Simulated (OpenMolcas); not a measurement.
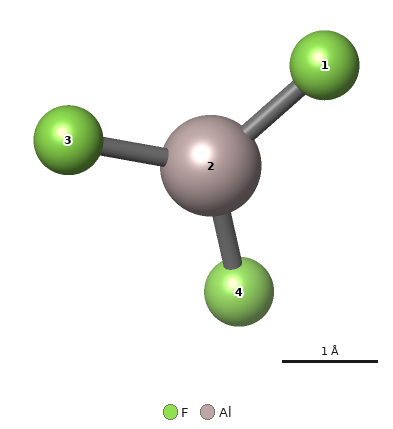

Figure 1. The structure (ball-and-stick view, seen at an oblique angle; atoms are numbered from 1 in the order of the input). Sticks mark near contacts.

**AlF3: single-point calculation (part 1 of 2)**

System: AlF3, multiplicity 3, SMILES F[Al](F)F.
Method: HF/STO-3G, UHF (OpenMolcas 26.06).

The geometry is that of the parent species in another charge or spin state. The geometry comes from this level: PBE0-D4/def2-TZVP.

## Input file
```
&GATEWAY
  BasLib=$CurrDir
  Coord=mol.xyz
  Basis=STO-3G
  Group=NoSym

&SEWARD

&SCF
  UHF
  Spin=3
  Thresholds=1e-10 1e-07 1e-07 1e-05
  PrOrbitals=1 2
```

## File mol.xyz
```
4

F      0.859410    -0.722590     1.180170
Al     0.000000    -0.000010     0.000000
F     -1.440740    -0.612530    -0.450110
F      0.581330     1.335130    -0.730040
```

Launch command:
```bash
export MOLCAS_MEM=1860
pymolcas run.inp > run.log
```

## The program's output
```
--- Start Module: gateway ---

                                              &GATEWAY

                       available to each process: 1.9 GB of memory, 1 thread

 Basis Set     1 Label: F.STO-3G
 Basis set is read from library:.
 basistype.tbl is not found

 Basis Set     2 Label: AL.STO-3G
 Basis set is read from library:.
 basistype.tbl is not found

 Basis Set     3 Label: F.STO-3G
 Basis set is read from library:.
 basistype.tbl is not found

++    Symmetry information:
      ---------------------

                    Character Table for C1

                             E
                    a        1  x, y, xy, Rz, z, xz, Ry, yz, Rx, I
--

++    Basis set information:
      ----------------------

      Basis set label: F.STO-3G.........

      Electronic valence basis set:
      ------------------
      Associated Effective Charge   9.000000 au
      Associated Actual Charge      9.000000 au
      Nuclear Model: Point charge

      Shell  nPrim  nBasis  Cartesian Spherical Contaminant
         s       6       2        X
         p       3       1        X

      Basis set label: AL.STO-3G.........

      Electronic valence basis set:
      ------------------
      Associated Effective Charge  13.000000 au
      Associated Actual Charge     13.000000 au
      Nuclear Model: Point charge

      Shell  nPrim  nBasis  Cartesian Spherical Contaminant
         s       9       3        X
         p       6       2        X

      Basis set label: F.STO-3G.........

      Electronic valence basis set:
      ------------------
      Associated Effective Charge   9.000000 au
      Associated Actual Charge      9.000000 au
      Nuclear Model: Point charge

      Shell  nPrim  nBasis  Cartesian Spherical Contaminant
         s       6       2        X
         p       3       1        X
--

++    Molecular structure info:
      -------------------------

                    ************************************************
                    **** Cartesian Coordinates / bohr, angstrom ****
                    ************************************************

     Center  Label                x              y              z                     x              y              z
        1      F1               1.624050      -1.365497       2.230198              0.859410      -0.722590       1.180170
        2      AL2              0.000000      -0.000019       0.000000              0.000000      -0.000010       0.000000
        3      F3              -2.722604      -1.157514      -0.850585             -1.440740      -0.612530      -0.450110
        4      F4               1.098554       2.523030      -1.379576              0.581330       1.335130      -0.730040

                    ***************************************
                    *    InterNuclear Distances / bohr    *
                    ***************************************

               1 F1            2 AL2           3 F3            4 F4
    1 F1       0.000000
    2 AL2      3.078287        0.000000
    3 F3       5.331780        3.078289        0.000000
    4 F4       5.331722        3.078283        5.331743        0.000000

                    *******************************************
                    *    InterNuclear Distances / angstrom    *
                    *******************************************

               1 F1            2 AL2           3 F3            4 F4
    1 F1       0.000000
    2 AL2      1.628959        0.000000
    3 F3       2.821456        1.628960        0.000000
    4 F4       2.821426        1.628957        2.821437        0.000000
--

            Nuclear Potential Energy            159.60052612 au

--- Stop Module: gateway /rc=_RC_ALL_IS_WELL_ ---

--- Start Module: seward ---

                                              &SEWARD

                       available to each process: 1.9 GB of memory, 1 thread

               SEWARD will generate:
                  Multipole Moment integrals up to order  2
                  Kinetic Energy integrals
                  Nuclear Attraction integrals (point charge)
                  One-Electron Hamiltonian integrals
                  Velocity integrals
                  Orbital angular momentum around (  0.0000  -0.0000   0.0000 )
                  Velocity quadrupole around (  0.0000  -0.0000   0.0000 )
                  Two-Electron Repulsion integrals

                   Integrals are discarded if absolute value <: 1.00E-14
                   Integral cutoff threshold is set to       <: 1.00E-16

            Nuclear Potential Energy            159.60052612 au

      Basis set specifications :
      Symmetry species         a
      Basis functions           24

--- Stop Module: seward /rc=_RC_ALL_IS_WELL_ ---

--- Start Module: scf ---

                                                &SCF

                       available to each process: 1.9 GB of memory, 1 thread

++    Input section:
      --------------

      Header of the integral files:

      Cartesian coordinates in angstrom:
      -----------------------------------------------------
      No.  Label        X            Y            Z
      -----------------------------------------------------
       1   F1         0.85941000  -0.72259000   1.18017000
       2   AL2        0.00000000  -0.00001000   0.00000000
       3   F3        -1.44074000  -0.61253000  -0.45011000
       4   F4         0.58133000   1.33513000  -0.73004000
      -----------------------------------------------------
      Nuclear repulsion energy =  159.60052612
--

++    Orbital specifications:
      -----------------------

      Symmetry species               1
                                     a
      Frozen orbitals                0
      Start temperature = 0.500
      End temperature   = 0.010
      Temperature Factor= 0.460
      Deleted orbitals               0
      Total number of orbitals      24
      Number of basis functions     24
--

      Molecular charge                           0.000

++    Optimization specifications:
      ----------------------------

      SCF Algorithm: Conventional USCF
      D(i)-D(i-1) density differences are used
      Number of density matrices in core                 5
      Maximum number of NDDO SCF iterations            400
      Maximum number of HF SCF iterations              400
      Threshold for SCF energy change             1.00E-10
      Threshold for density matrix                1.00E-07
      Threshold for Fock matrix                   1.00E-07
      Threshold for linear dependence             1.00E-09
      Threshold at which DIIS is turned on        1.50E-01
      Maximum depth in the DIIS procedure                5
      Maximum depth in the BFGS Hessian update          30
      Threshold at which QNR/C2DIIS is turned on  7.50E-02
      Threshold for Norm(delta) (QNR/C2DIIS)      1.00E-05
      All orbitals punched on: UHFORB
--

      Input vectors read from INPORB
      Orbital file label: *Guess orbitals

++ Convergence information
                               UHF SCF        iterations: Energy and convergence statistics

Iter     Tot. SCF        One-elec.       Two-elec.     Energy      Max Dij or  Max Fij      DNorm      TNorm      AccCon     Time
         Energy          Energy          Energy        Change      Delta Norm                                                in Sec.
   1  -528.746916705 -1069.739658132   381.392215312   0.00E+00    5.13E-02*   7.34E-01*    1.00E+01   9.66E+01   None         0.
   2  -531.891683762 -1071.250258179   379.758048301  -3.14E+00*   2.59E-01*   1.48E-01*    3.87E+00   9.60E+01   EDIIS        0.
   3  -532.531880172 -1071.543192383   379.410786095  -6.40E-01*   4.92E-02*   2.60E-02*    1.74E+00   9.60E+01   EDIIS        0.
   4  -532.611543349 -1071.475009793   379.262940329  -7.97E-02*   1.03E-02*   7.13E-03*    4.28E-01   9.60E+01   EDIIS        0.
   5  -532.676432768 -1071.631613962   379.354655079  -6.49E-02*   3.28E-02*   1.35E-02*    1.19E+00   9.60E+01   EDIIS        0.
   6  -532.741953096 -1071.668513221   379.326034009  -6.55E-02*   8.17E-02*   3.08E-02*    7.00E-01   9.60E+01   EDIIS        0.
   7  -532.793258359 -1071.637495975   379.243711500  -5.13E-02*   7.75E-02*   2.81E-02*    4.38E-01   9.60E+01   EDIIS        0.
   8  -532.795232713 -1071.607431172   379.211672344  -1.97E-03*   3.47E-02*   1.26E-02*    1.40E-01   9.60E+01   EDIIS        0.
   9  -532.821416719 -1071.595124458   379.173181623  -2.62E-02*   1.35E-01*   1.03E-01*    9.85E-01   9.60E+01   EDIIS        0.
  10  -532.866749059 -1071.563719352   379.096444178  -4.53E-02*   1.26E-01*   4.25E-02*    6.93E-01   9.60E+01   EDIIS        0.
  11  -532.875738098 -1071.547346964   379.071082751  -8.99E-03*   1.14E-01*   2.03E-02*    3.81E-01   9.60E+01   EDIIS        0.

       Fermi aufbau procedure completed!
      nOcc(alpha)=   21
      nOcc(beta) =   19

  12  -532.882527807 -1071.543490426   379.060436503  -6.79E-03*   1.40E-01*   1.08E-02*    3.00E-01   9.60E+01   c2DIIS       0.
  13  -532.886224733 -1071.543712746   379.056961897  -3.70E-03*   1.53E-01*   8.60E-03*    3.04E-01   9.60E+01   c2DIIS       0.
  14  -532.889155053 -1071.544681879   379.055000710  -2.93E-03*   1.62E-01*   7.09E-03*    3.12E-01   9.60E+01   c2DIIS       0.
  15  -532.891565267 -1071.545846962   379.053755579  -2.41E-03*   1.94E-01*   2.70E-02*    3.20E-01   9.60E+01   c2DIIS       0.
  16  -532.897167412 -1071.574919622   379.077226094  -5.60E-03*   1.96E-01*   5.03E-02*    4.25E-01   9.60E+01   c2DIIS       0.
  17  -532.883153307 -1071.534617656   379.050938234   1.40E-02*   3.32E-01*   1.72E-01*    2.91E-01   9.60E+01   c2DIIS       0.
  18  -532.881678217 -1071.495262513   379.013058180   1.48E-03*   3.35E-01*   5.26E-03*    1.02E+00   9.60E+01   c2DIIS       0.
  19  -532.882822392 -1071.499967586   379.016619078  -1.14E-03*   1.60E-01*   3.61E-02*    9.44E-01   9.60E+01   c2DIIS       0.
  20  -532.878032144 -1071.535163540   379.056605280   4.79E-03*   1.85E-02*   3.55E-02*    2.47E-01   9.60E+01   c2DIIS       0.
  21  -532.874537519 -1071.520496477   379.045432842   3.49E-03*   1.50E-02*   1.66E-03*    5.01E-02   9.60E+01   QNRc2DIIS    0.
  22  -532.874584013 -1071.521437237   379.046327109  -4.65E-05*   5.41E-02*   2.42E-03*    2.29E-02   9.60E+01   QNRc2DIIS    0.
  23  -532.874497176 -1071.520130079   379.045106787   8.68E-05*   5.39E-03*   6.50E-04*    8.18E-02   9.60E+01   QNRc2DIIS    0.
  24  -532.874499891 -1071.521596519   379.046570512  -2.71E-06*   2.87E-03*   2.99E-04*    8.28E-03   9.60E+01   QNRc2DIIS    0.
  25  -532.874500631 -1071.522684631   379.047657884  -7.40E-07*   3.96E-04*   5.12E-05*    5.60E-03   9.60E+01   QNRc2DIIS    0.
  26  -532.874500664 -1071.522633644   379.047606864  -3.27E-08*   2.47E-04*   3.40E-05*    8.52E-04   9.60E+01   QNRc2DIIS    0.
  27  -532.874500671 -1071.522619232   379.047592445  -7.46E-09*   8.54E-05*   8.27E-06*    4.83E-04   9.60E+01   QNRc2DIIS    0.
  28  -532.874500672 -1071.522625865   379.047599077  -1.06E-09*   2.33E-05*   4.39E-06*    1.63E-04   9.60E+01   QNRc2DIIS    0.
  29  -532.874500673 -1071.522628012   379.047601224  -2.21E-10*   1.85E-05*   4.47E-06*    4.72E-05   9.60E+01   QNRc2DIIS    0.
  30  -532.874500673 -1071.522629387   379.047602599  -1.59E-10*   4.73E-06    4.55E-06*    3.79E-05   9.60E+01   QNRc2DIIS    0.
  31  -532.874500673 -1071.522628918   379.047602129  -1.39E-11    4.80E-06    4.56E-06*    8.85E-06   9.60E+01   QNRc2DIIS    0.
  32  -532.874500673 -1071.522628382   379.047601593   4.20E-11*   2.72E-05*   4.54E-06*    9.68E-06   9.60E+01   QNRc2DIIS    0.
  33  -532.874500673 -1071.522630342   379.047603554  -2.33E-10*   1.31E-05*   4.65E-06*    5.58E-05   9.60E+01   QNRc2DIIS    0.
  34  -532.874500673 -1071.522630870   379.047604081  -1.09E-10*   1.14E-05*   4.71E-06*    2.71E-05   9.60E+01   QNRc2DIIS    0.
  35  -532.874500673 -1071.522631195   379.047604406  -9.45E-11    1.02E-05*   4.76E-06*    2.34E-05   9.60E+01   QNRc2DIIS    0.
  36  -532.874500673 -1071.522631400   379.047604611  -8.53E-11    1.18E-05*   4.80E-06*    2.09E-05   9.60E+01   QNRc2DIIS    0.
  37  -532.874500673 -1071.522631675   379.047604886  -1.00E-10*   1.49E-05*   4.85E-06*    2.41E-05   9.60E+01   QNRc2DIIS    0.
  38  -532.874500673 -1071.522632037   379.047605248  -1.28E-10*   1.28E-05*   4.92E-06*    3.06E-05   9.60E+01   QNRc2DIIS    0.
  39  -532.874500674 -1071.522632220   379.047605431  -1.11E-10*   1.27E-05*   5.02E-06*    2.61E-05   9.60E+01   QNRc2DIIS    0.
  40  -532.874500674 -1071.522632368   379.047605579  -1.13E-10*   1.30E-05*   5.14E-06*    2.60E-05   9.60E+01   QNRc2DIIS    0.
  41  -532.874500674 -1071.522632497   379.047605708  -1.18E-10*   1.36E-05*   5.27E-06*    2.65E-05   9.60E+01   QNRc2DIIS    0.
  42  -532.874500674 -1071.522632618   379.047605828  -1.25E-10*   1.40E-05*   5.40E-06*    2.77E-05   9.60E+01   QNRc2DIIS    0.
  43  -532.874500674 -1071.522632721   379.047605931  -1.31E-10*   1.39E-05*   5.54E-06*    2.84E-05   9.60E+01   QNRc2DIIS    0.
  44  -532.874500674 -1071.522632796   379.047606006  -1.32E-10*   1.41E-05*   5.68E-06*    2.80E-05   9.60E+01   QNRc2DIIS    0.
  45  -532.874500674 -1071.522632859   379.047606069  -1.36E-10*   1.44E-05*   5.82E-06*    2.85E-05   9.60E+01   QNRc2DIIS    0.
  46  -532.874500674 -1071.522632913   379.047606122  -1.42E-10*   1.47E-05*   5.96E-06*    2.90E-05   9.60E+01   QNRc2DIIS    0.
  47  -532.874500675 -1071.522632957   379.047606167  -1.47E-10*   1.49E-05*   6.11E-06*    2.95E-05   9.60E+01   QNRc2DIIS    0.
  48  -532.874500675 -1071.522632994   379.047606203  -1.52E-10*   1.51E-05*   6.26E-06*    2.99E-05   9.60E+01   QNRc2DIIS    0.
  49  -532.874500675 -1071.522633022   379.047606232  -1.58E-10*   1.54E-05*   6.41E-06*    3.02E-05   9.60E+01   QNRc2DIIS    0.
  50  -532.874500675 -1071.522633046   379.047606255  -1.63E-10*   1.56E-05*   6.56E-06*    3.07E-05   9.60E+01   QNRc2DIIS    0.
  51  -532.874500675 -1071.522633065   379.047606274  -1.69E-10*   1.60E-05*   6.72E-06*    3.12E-05   9.60E+01   QNRc2DIIS    0.
  52  -532.874500675 -1071.522632975   379.047606184  -1.75E-10*   1.62E-05*   6.88E-06*    3.17E-05   9.60E+01   QNRc2DIIS    0.
  53  -532.874500676 -1071.522633025   379.047606233  -1.81E-10*   1.64E-05*   7.04E-06*    3.21E-05   9.60E+01   QNRc2DIIS    0.
  54  -532.874500676 -1071.522633124   379.047606332  -1.89E-10*   1.68E-05*   7.20E-06*    3.26E-05   9.60E+01   QNRc2DIIS    0.
  55  -532.874500676 -1071.522633212   379.047606420  -1.96E-10*   1.73E-05*   7.37E-06*    3.31E-05   9.60E+01   QNRc2DIIS    0.
  56  -532.874500676 -1071.522633220   379.047606428  -2.03E-10*   1.72E-05*   7.55E-06*    3.41E-05   9.60E+01   QNRc2DIIS    0.
  57  -532.874500676 -1071.522633593   379.047606801  -2.07E-10*   1.74E-05*   7.71E-06*    3.35E-05   9.60E+01   QNRc2DIIS    0.
  58  -532.874500677 -1071.522633607   379.047606814  -2.15E-10*   1.76E-05*   7.88E-06*    3.41E-05   9.60E+01   QNRc2DIIS    0.
  59  -532.874500677 -1071.522633614   379.047606821  -2.23E-10*   1.79E-05*   8.06E-06*    3.45E-05   9.60E+01   QNRc2DIIS    0.
  60  -532.874500677 -1071.522633613   379.047606820  -2.30E-10*   1.82E-05*   8.24E-06*    3.50E-05   9.60E+01   QNRc2DIIS    0.
  61  -532.874500677 -1071.522633599   379.047606806  -2.39E-10*   1.84E-05*   8.43E-06*    3.54E-05   9.60E+01   QNRc2DIIS    0.
  62  -532.874500678 -1071.522633581   379.047606787  -2.45E-10*   1.89E-05*   8.61E-06*    3.58E-05   9.60E+01   QNRc2DIIS    0.
  63  -532.874500678 -1071.522633556   379.047606762  -2.57E-10*   1.92E-05*   8.80E-06*    3.66E-05   9.60E+01   QNRc2DIIS    0.
  64  -532.874500678 -1071.522633528   379.047606734  -2.66E-10*   1.95E-05*   9.00E-06*    3.71E-05   9.60E+01   QNRc2DIIS    0.
  65  -532.874500678 -1071.522633497   379.047606703  -2.76E-10*   1.99E-05*   9.20E-06*    3.77E-05   9.60E+01   QNRc2DIIS    0.
  66  -532.874500679 -1071.522633464   379.047606670  -2.87E-10*   2.03E-05*   9.40E-06*    3.83E-05   9.60E+01   QNRc2DIIS    0.
  67  -532.874500679 -1071.522633432   379.047606637  -2.97E-10*   2.07E-05*   9.60E-06*    3.90E-05   9.60E+01   QNRc2DIIS    0.
  68  -532.874500679 -1071.522633402   379.047606607  -3.10E-10*   2.11E-05*   9.81E-06*    3.97E-05   9.60E+01   QNRc2DIIS    0.
  69  -532.874500680 -1071.522633372   379.047606577  -3.24E-10*   2.16E-05*   1.00E-05*    4.04E-05   9.60E+01   QNRc2DIIS    0.
  70  -532.874500680 -1071.522633343   379.047606548  -3.37E-10*   2.21E-05*   1.02E-05*    4.11E-05   9.60E+01   QNRc2DIIS    0.
  71  -532.874500680 -1071.522633315   379.047606519  -3.52E-10*   2.26E-05*   1.05E-05*    4.19E-05   9.60E+01   QNRc2DIIS    0.
  72  -532.874500681 -1071.522633288   379.047606492  -3.69E-10*   2.32E-05*   1.07E-05*    4.27E-05   9.60E+01   QNRc2DIIS    0.
  73  -532.874500681 -1071.522633262   379.047606465  -3.86E-10*   2.38E-05*   1.09E-05*    4.36E-05   9.60E+01   QNRc2DIIS    0.
  74  -532.874500681 -1071.522633236   379.047606439  -4.06E-10*   2.45E-05*   1.11E-05*    4.46E-05   9.60E+01   QNRc2DIIS    0.
  75  -532.874500682 -1071.522633211   379.047606413  -4.28E-10*   2.53E-05*   1.14E-05*    4.56E-05   9.60E+01   QNRc2DIIS    0.
  76  -532.874500682 -1071.522633186   379.047606388  -4.53E-10*   1.38E-03*   1.16E-05*    4.68E-05   9.60E+01   QNRc2DIIS    0.
  77  -532.874500671 -1071.522634540   379.047607753   1.17E-08*   5.58E-05*   2.49E-06*    2.66E-03   9.60E+01   QNRc2DIIS    0.
```

The OpenMolcas run behind this (4 atoms in its input) needed 4.5 s of wall time on one thread of Arm Neoverse V1. The host was shared with other jobs, which can slow a run.
